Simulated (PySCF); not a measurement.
The calculation's input:

```
{"job": {"kind": "uv", "xc": "PBE0", "basis": "def2-SVPD", "nstates": 6, "ntriplets": 2}, "charge": 0, "multiplicity": 1}
C      0.014881     0.779109     0.001814
C      1.084772    -0.145254     0.036104
N      0.639364    -1.369203     0.012680
O     -0.707314    -1.303759    -0.037332
C     -1.084875    -0.024288    -0.043468
H      0.061209     1.846965     0.009446
H      2.137444     0.047148     0.076902
H     -2.136424     0.178694    -0.080711
```

Command:

```sh
OMP_NUM_THREADS=1 python probes_run.py task.json out
```

Geometry: GFN2-xTB.

The calculation used PBE0/def2-SVPD, SCF density, gas phase in PySCF 2.14.0.

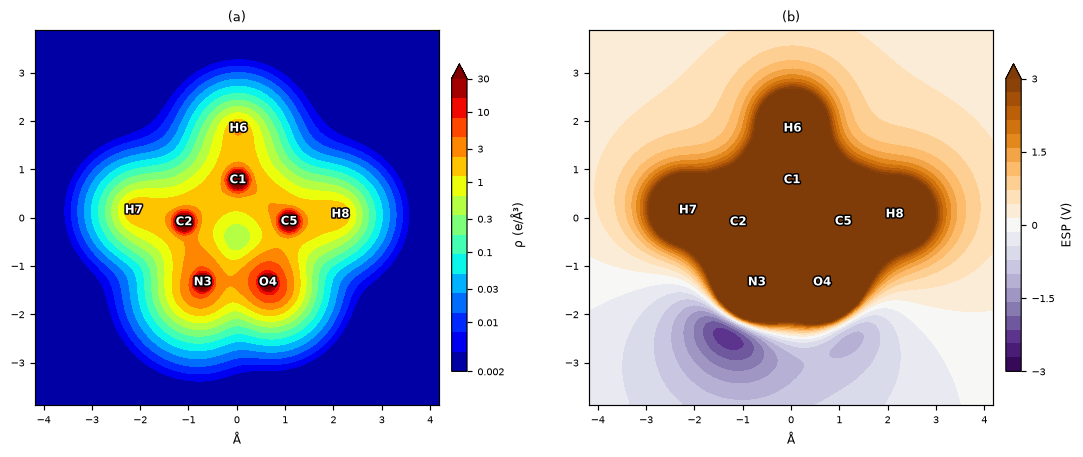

C3H3NO (isoxazole). (a) electron density; (b) electrostatic potential on the molecular plane.

Question: Describe what can be read from this map.

Answer: The plane passes through C, N, O and H nuclei. C–N (1.30 Å): the density is about 2.7 e/Å³ at the midpoint. C–O (1.33 Å): ρ is about 2.5 e/Å³ halfway. N–O (1.35 Å): ρ is about 2.5 e/Å³ halfway. C–C (1.36 Å): ρ is about 2.2 e/Å³ halfway. C–H (1.07 Å): ρ is about 2 e/Å³ halfway. Outside the dense part of the molecule the potential is most negative (−2.4 V) near N3.

Run time: the TDDFT PBE0/def2-SVPD run behind this (8 atoms in its input) needed 8.3 s (wall time) on one thread of Arm Neoverse V2, with a peak memory of 0.56 GiB. The host was shared, so the time is rough.
